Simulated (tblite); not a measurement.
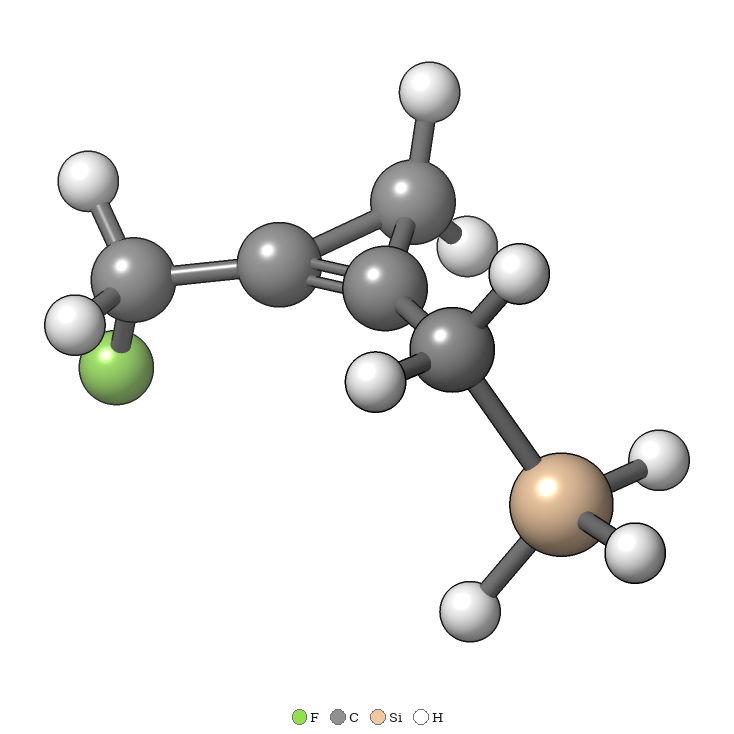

Computed geometry: GFN2-xTB optimisation. A GFN2-xTB frequency run at this geometry shows a minimum.

Which formula does it have?

Answer. C5H9FSi, 16 atoms: 5 carbon, 9 hydrogen, 1 fluorine and 1 silicon.

Does it have rings?

Answer. Independent rings (smallest set): 1 of 3 members.

Run time: the GFN2-xTB harmonic vibrations run behind this (16 atoms in its input) took 0.84 s of wall time on one thread of Arm Neoverse N1, with a peak memory of 0.18 GiB. The host was shared with other jobs, which can slow a run.
